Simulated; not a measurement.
## Run report: CH$_{5}$AlFNO, geometry relaxation (part 1 of 2)

CH$_{5}$AlFNO, computed with RKS B3LYP-D4/def2-SVP.

It belongs to a series of runs on one base structure; here: end point B relaxed. Figures and captions count atoms from 1; the log counts them from 0 in places.

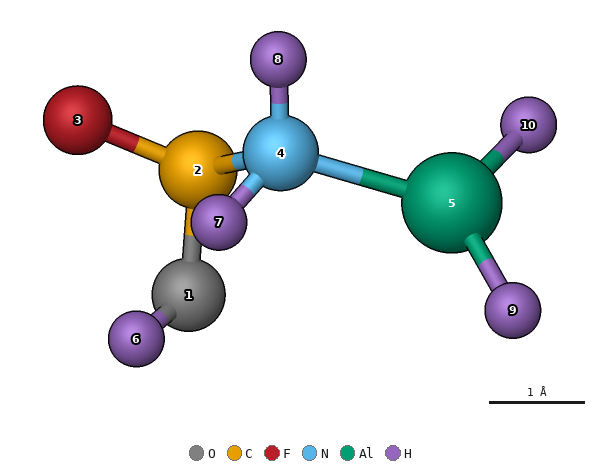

Figure 1. The input geometry (ball-and-stick view, seen at a tilt; atoms are numbered from 1 in the order of the input). Sticks mark near contacts.

**Key numbers**

```json
{"quantity": "outcome", "value": "converged"}
{"quantity": "total energy", "value": "−13962.0583 eV"}
{"quantity": "mean-field energy", "value": "−13961.7594 eV"}
{"quantity": "largest force (length of the vector) at the end", "value": "0.022 eV/Å"}
{"quantity": "hardware", "value": "2 threads of Intel Xeon @ 2.90GHz (Ice Lake), 12 GiB of memory available, shared host"}
{"quantity": "wall time", "value": "47 s (CPU time 89 s)"}
{"quantity": "peak memory", "value": "0.23 GiB"}
```

**Input**
```yaml
crystal:
  periodic: [false, false, false]
  atoms:
    - { symbol: O, position_ang: [-1.4151, 0.8492, -0.4397] }
    - { symbol: C, position_ang: [-0.5228, 0.7418, 0.5735] }
    - { symbol: F, position_ang: [-1.1515, 1.0142, 1.7808] }
    - { symbol: "N", position_ang: [0.0896, -0.6085, 0.5792] }
    - { symbol: Al, position_ang: [1.1277, -0.9675, -0.973] }
    - { symbol: H, position_ang: [-2.2171, 0.3017, -0.234] }
    - { symbol: H, position_ang: [-0.9186, -0.86074, 0.54032] }
    - { symbol: H, position_ang: [0.6794, -0.695, 1.4091] }
    - { symbol: H, position_ang: [0.7575, -2.1263, -1.919] }
    - { symbol: H, position_ang: [2.4099, -0.0475, -1.2059] }
basis:
  gaussian: { orbitals: def2-SVP }
hamiltonian:
  xc: b3lyp
  dispersion: d4
relax:
  f_tol: 0.02
  max_steps: 50
```

Command:
```bash
dft run input.yaml --threads 2 --pin off --max-ram 3072MiB --backend cpu --events-out ev --progress --plain --runs-dir out
```

**Output**
```
The last accepted step is kept in [file] (removed where the run ends without a failure and the disk answers)
Engine: dft, x86_64-unknown-linux-gnu
Functional definition: B3LYP
  parameter a0 = 0.2
  parameter ax = 0.72
  parameter ac = 0.81
  exchange = (1 - a0 - ax)*slater_x + ax*b88_x + a0*exact_x
  correlation = (1 - ac)*vwn_rpa_c + ac*lyp_c
1053 factors; integrals over basis functions are off by at most 4.8e-4 eV
mean field evaluation 1: about -13950.7616 eV, gradient 6.0e1 eV
mean field evaluation 2: about -13921.5374 eV, gradient 1.1e2 eV
mean field evaluation 4: about -13958.0129 eV, gradient 6.9e0 eV
mean field evaluation 8: about -13958.2822 eV, gradient 1.4e-1 eV
mean field evaluation 16: about -13958.3118 eV, gradient 2.8e-4 eV
mean field -13958.31179879 eV, -512.9584973220 hartree, gradient 7.5e-5 eV, S^2 0.000000; 0 other end points of the search recorded, 0 dependent functions left out
the calculation of the forces begins
reference -13958.31205422 eV, -512.9585067088 hartree; 24, 24 occupied and 75, 75 virtual orbitals, 1053 factors
relax step   1: F+E_penalty+E_count = -13958.60036382 eV  Δ(F+E_penalty+E_count) = +0.000e0 eV  max|allowed force component| = 5.418e0 eV/Å  Δτ_max = 0.0000 Å  (30 SCF iters, accepted)
these checks for a lower state are left out or cut short: starts, cluster_reference, orbital_swaps, neighbouring_geometries, increment
1053 factors; integrals over basis functions are off by at most 4.8e-4 eV
mean field -13959.65931586 eV, -513.0080176610 hartree, gradient 1.4e-5 eV, S^2 0.000000; 0 other end points of the search recorded, 0 dependent functions left out
[... from here on the field's lines of each further geometry are left out, up to the last ...]
relax step   2: F+E_penalty+E_count = -13959.95402690 eV  Δ(F+E_penalty+E_count) = -1.354e0 eV  max|allowed force component| = 1.319e0 eV/Å  Δτ_max = 0.1916 Å  (36 SCF iters, accepted)
relax step   3: F+E_penalty+E_count = -13960.30526129 eV  Δ(F+E_penalty+E_count) = -3.512e-1 eV  max|allowed force component| = 7.227e-1 eV/Å  Δτ_max = 0.1948 Å  (31 SCF iters, accepted)
relax step   4: F+E_penalty+E_count = -13960.61561318 eV  Δ(F+E_penalty+E_count) = -3.104e-1 eV  max|allowed force component| = 7.848e-1 eV/Å  Δτ_max = 0.1949 Å  (28 SCF iters, accepted)
relax step   5: F+E_penalty+E_count = -13960.93703807 eV  Δ(F+E_penalty+E_count) = -3.214e-1 eV  max|allowed force component| = 1.175e0 eV/Å  Δτ_max = 0.1964 Å  (27 SCF iters, accepted)
relax step   6: F+E_penalty+E_count = -13961.20837320 eV  Δ(F+E_penalty+E_count) = -2.713e-1 eV  max|allowed force component| = 1.465e0 eV/Å  Δτ_max = 0.1952 Å  (28 SCF iters, accepted)
relax step   7: F+E_penalty+E_count = -13961.46523084 eV  Δ(F+E_penalty+E_count) = -2.569e-1 eV  max|allowed force component| = 1.665e0 eV/Å  Δτ_max = 0.1991 Å  (28 SCF iters, accepted)
relax step   8: F+E_penalty+E_count = -13961.71380347 eV  Δ(F+E_penalty+E_count) = -2.486e-1 eV  max|allowed force component| = 1.734e0 eV/Å  Δτ_max = 0.1951 Å  (28 SCF iters, accepted)
relax step   9: F+E_penalty+E_count = -13961.82497523 eV  Δ(F+E_penalty+E_count) = -1.112e-1 eV  max|allowed force component| = 1.657e0 eV/Å  Δτ_max = 0.1951 Å  (28 SCF iters, accepted)
relax step  10: F+E_penalty+E_count = -13961.95984353 eV  Δ(F+E_penalty+E_count) = -1.349e-1 eV  max|allowed force component| = 1.473e0 eV/Å  Δτ_max = 0.1998 Å  (29 SCF iters, accepted)
relax step  11: F+E_penalty+E_count = -13962.02515938 eV  Δ(F+E_penalty+E_count) = -6.532e-2 eV  max|allowed force component| = 7.536e-1 eV/Å  Δτ_max = 0.0994 Å  (27 SCF iters, accepted)
relax step  12: F+E_penalty+E_count = -13962.03834672 eV  Δ(F+E_penalty+E_count) = -1.319e-2 eV  max|allowed force component| = 1.652e-1 eV/Å  Δτ_max = 0.0269 Å  (29 SCF iters, accepted)
relax step  13: F+E_penalty+E_count = -13962.04839913 eV  Δ(F+E_penalty+E_count) = -1.005e-2 eV  max|allowed force component| = 2.128e-1 eV/Å  Δτ_max = 0.1093 Å  (27 SCF iters, accepted)
relax step  14: F+E_penalty+E_count = -13962.05555735 eV  Δ(F+E_penalty+E_count) = -7.158e-3 eV  max|allowed force component| = 1.455e-1 eV/Å  Δτ_max = 0.0803 Å  (28 SCF iters, accepted)
relax step  15: F+E_penalty+E_count = -13962.05749279 eV  Δ(F+E_penalty+E_count) = -1.935e-3 eV  max|allowed force component| = 7.094e-2 eV/Å  Δτ_max = 0.0325 Å  (28 SCF iters, accepted)
the calculation of the forces begins
reference -13961.75940984 eV, -513.0851946912 hartree; 24, 24 occupied and 75, 75 virtual orbitals, 1053 factors
relax step  16: F+E_penalty+E_count = -13962.05802519 eV  Δ(F+E_penalty+E_count) = -5.324e-4 eV  max|allowed force component| = 1.994e-2 eV/Å  Δτ_max = 0.0161 Å  (29 SCF iters, accepted)
1053 factors; integrals over basis functions are off by at most 3.9e-4 eV
mean field evaluation 128: about -13955.2960 eV, gradient 5.8e1 eV
```

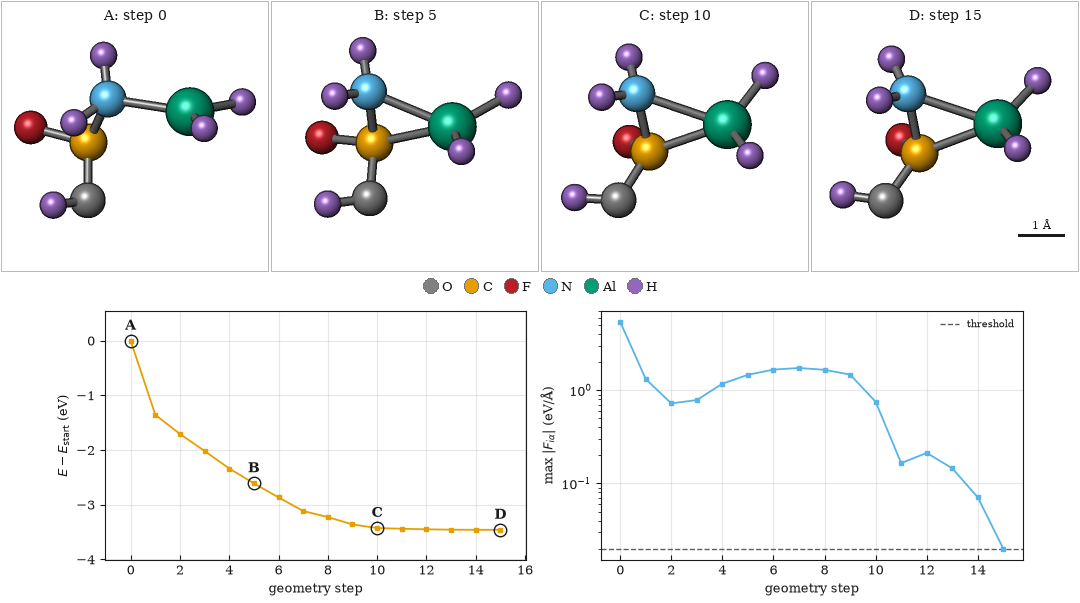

Figure 2. Frames of the relaxation (ball-and-stick view, seen at a tilt) above the curves, on which the letters mark them (the first geometry is step 0 here and step 1 in the log).

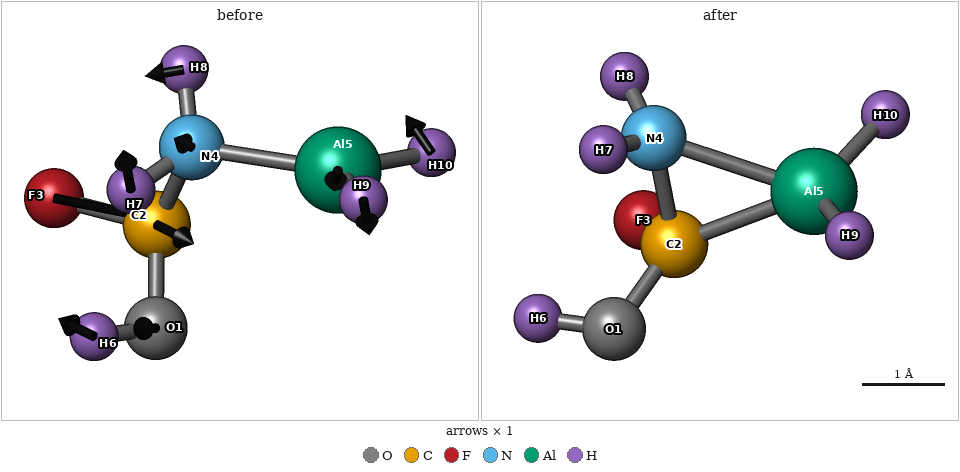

Figure 3. Before (left) and after (right) the relaxation, at one scale (ball-and-stick view, seen at a tilt). The black arrows give the displacements, at true length. The largest move after the best rigid fit is that of F3, 1.40 Å. Largest moves by element: F 1.40 Å, H 0.73 Å, C 0.72 Å, O 0.56 Å, Al 0.47 Å, N 0.34 Å. Distances before and after: C2–Al5 2.835 → 1.980 Å, N4–Al5 1.902 → 2.072 Å, C2–N4 1.483 → 1.540 Å, Al5–H9 1.541 → 1.582 Å. New bonds form: C2–Al5 (2.84 → 1.98 Å). Among the angles that change: C2–N4–Al5 113.2° → 64.5°, C2–N4–H7 79.6° → 112.6°, H7–N4–H8 124.7° → 110.2°. The energy falls by 3.458 eV in 15 geometry steps. Largest force component: 5.4 eV/Å at the start, 0.02 eV/Å at the end. (Atoms are counted from 1 in the order of the input.)

```
mean field -13961.75915303 eV, -513.0851852535 hartree, gradient 7.8e-6 eV, S^2 0.000000; 1 other end points of the search recorded, 0 dependent functions left out
the calculation of the forces begins
reference -13961.75940984 eV, -513.0851946912 hartree; 24, 24 occupied and 75, 75 virtual orbitals, 1053 factors
Total energy: -13962.05828200 eV, -513.0961780406 hartree
Atom 0 at    -1.780427     0.344178    -0.414852 Å, force     0.006367    -0.000339     0.018827 eV/Å
Atom 1 at    -0.475163     0.393023    -0.032832 Å, force     0.004022    -0.019938    -0.002808 eV/Å
Atom 2 at    -0.281673     1.412740     0.882015 Å, force     0.005641     0.007886     0.001460 eV/Å
Atom 3 at    -0.041677    -0.888038     0.703888 Å, force    -0.014836     0.011219     0.011684 eV/Å
Atom 4 at     1.042278    -0.430703    -1.001360 Å, force    -0.001641     0.005160    -0.002118 eV/Å
Atom 5 at    -2.341873     0.454831     0.375400 Å, force    -0.005643    -0.002504    -0.009340 eV/Å
Atom 6 at    -0.775208    -1.600205     0.717587 Å, force     0.009303     0.004461    -0.002949 eV/Å
Atom 7 at     0.290455    -0.703450     1.654004 Å, force    -0.007605    -0.003790    -0.010204 eV/Å
Atom 8 at     0.711752    -1.452964    -2.162255 Å, force     0.006025     0.002280     0.000685 eV/Å
Atom 9 at     2.490536     0.071947    -0.610274 Å, force    -0.001633    -0.004435    -0.005236 eV/Å
Dipole moment:    -0.365571    -0.318854     0.588446 e Å
```

**Trajectory as extended XYZ (Å, eV, eV/Å), 16 frames, from step=1 to step=16**
```
10
Properties=species:S:1:pos:R:3:forces:R:3 step=1 energy=-13958.60036
O    -1.4151    0.8492   -0.4397    0.2826  -0.9588   0.0371
C    -0.5228    0.7418    0.5735    3.3904   5.4185  -1.1921
F    -1.1515    1.0142    1.7808   -0.0199  -1.5822  -0.1621
N     0.0896   -0.6085    0.5792   -2.1804   0.4301   0.0046
Al    1.1277   -0.9675   -0.9730    0.2774   1.5016  -0.6534
H    -2.2171    0.3017   -0.2340   -0.7759  -0.3071   0.0526
H    -0.9186   -0.8607    0.5403    0.3253  -3.3336   0.9086
H     0.6794   -0.6950    1.4091   -0.7997  -0.4146   0.7352
H     0.7575   -2.1263   -1.9190   -0.2975  -0.4567  -0.0475
H     2.4099   -0.0475   -1.2059   -0.2023  -0.2971   0.3170
10
Properties=species:S:1:pos:R:3:forces:R:3 step=2 energy=-13959.95403
O    -1.3759    0.7913   -0.4810   -0.5082  -0.1494  -0.7225
C    -0.4025    0.8653    0.4899    0.2063   0.4965   0.1130
F    -1.1068    0.9354    1.7052    0.0629   0.3666   0.1471
N     0.0428   -0.5799    0.5842   -0.1365  -0.1323  -0.5277
Al    1.0647   -0.8415   -1.0181   -0.0082   0.6196  -0.0202
H    -2.1800    0.2669   -0.1659    0.6046   0.3819  -0.0352
H    -0.9235   -0.9742    0.5801    0.6397  -1.3188   0.7714
H     0.6040   -0.7116    1.4342   -0.5520  -0.2172   0.2473
H     0.6977   -2.1106   -1.8733   -0.1948   0.0740  -0.0208
H     2.4186   -0.0396   -1.1440   -0.1139  -0.1208   0.0475
```
